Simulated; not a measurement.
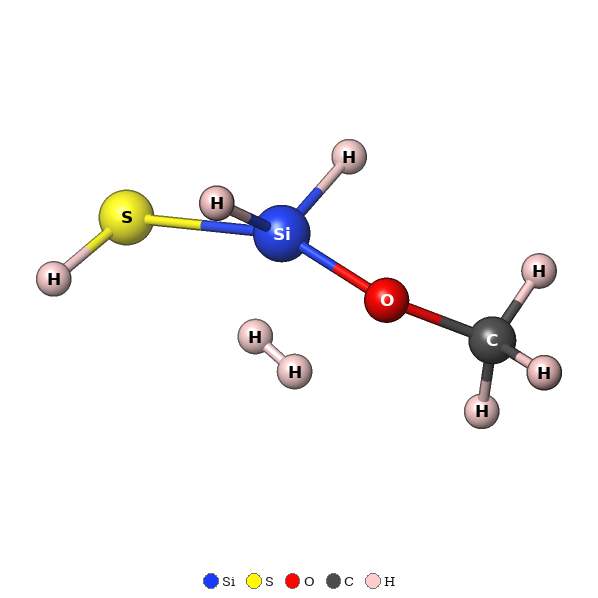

The picture shows the input geometry.

Input file:

```yaml
crystal:
  periodic: [false, false, false]
  atoms:
    - {symbol: Si, position_ang: [0.009089, -0.848062, -0.418902]}
    - {symbol: S, position_ang: [0.266377, -2.686454, 1.010478]}
    - {symbol: O, position_ang: [-0.457827, 0.694744, -0.849698]}
    - {symbol: C, position_ang: [0.101552, 1.940803, -0.505857]}
    - {symbol: H, position_ang: [1.521956, -0.714788, -0.458732]}
    - {symbol: H, position_ang: [-0.846521, -1.545161, -1.317075]}
    - {symbol: H, position_ang: [-0.052804, -0.675426, 1.361720]}
    - {symbol: H, position_ang: [-0.265332, -0.047066, 1.313975]}
    - {symbol: H, position_ang: [-1.029898, -2.986213, 1.107308]}
    - {symbol: H, position_ang: [1.165719, 1.959344, -0.768013]}
    - {symbol: H, position_ang: [-0.400462, 2.751060, -1.046108]}
    - {symbol: H, position_ang: [-0.011949, 2.157219, 0.570903]}
basis:
  gaussian: {orbitals: def2-TZVP}
hamiltonian: {xc: pbe0, dispersion: d4}
relax: {f_tol: 0.005, max_steps: 200}
```

It was started with:

```sh
dft run in.yaml --threads 4 --pin off --events-out ev --progress --plain --max-ram 9574MiB
```

What the program printed (its end):

```
mean field -21919.53804376 eV, -805.5281655117 hartree, gradient 1.6e-5 eV, S^2 0.000000; 1 other end points of the search recorded, 0 dependent functions left out
the calculation of the forces begins
reference -21919.53807933 eV, -805.5281668187 hartree; 26, 26 occupied and 158, 158 virtual orbitals, 1222 factors
Total energy: -21919.73499203 eV, -805.5354032271 hartree
Atom 0 at     0.252880    -1.102720    -1.227850 Å, force    -0.000677    -0.001016     0.000132 eV/Å
Atom 1 at     0.198175    -1.991980     0.713681 Å, force     0.000318     0.000625    -0.000044 eV/Å
Atom 2 at    -0.407010     0.391481    -1.288584 Å, force     0.001855     0.003063     0.002027 eV/Å
Atom 3 at     0.064744     1.488033    -0.534949 Å, force    -0.003629    -0.003141    -0.003871 eV/Å
Atom 4 at     1.705272    -1.069015    -1.539328 Å, force     0.000673     0.000371    -0.000151 eV/Å
Atom 5 at    -0.520730    -1.902010    -2.200422 Å, force     0.000024     0.000226     0.000213 eV/Å
Atom 6 at    -0.252580     0.204299     2.941447 Å, force     0.000241    -0.000265    -0.000219 eV/Å
Atom 7 at    -0.450350     0.741278     3.422401 Å, force     0.000060     0.000242     0.000064 eV/Å
Atom 8 at    -1.139109    -2.125928     0.732730 Å, force    -0.000630     0.000073    -0.000441 eV/Å
Atom 9 at     1.121022     1.690866    -0.744218 Å, force     0.001768     0.000546    -0.000926 eV/Å
Atom 10 at    -0.520297     2.365496    -0.813174 Å, force     0.000457    -0.000258    -0.000291 eV/Å
Atom 11 at    -0.052119     1.310200     0.538263 Å, force    -0.000460    -0.000466     0.003506 eV/Å
Dipole moment:    -0.041281     0.182064     0.000233 e Å
```

A run of the PBE0-D4/def2-TZVP calculation behind this (12 atoms in its input) took 2.1 min on 4 threads of Arm Neoverse V1. The host was shared, so the time is rough. The program was a development build.
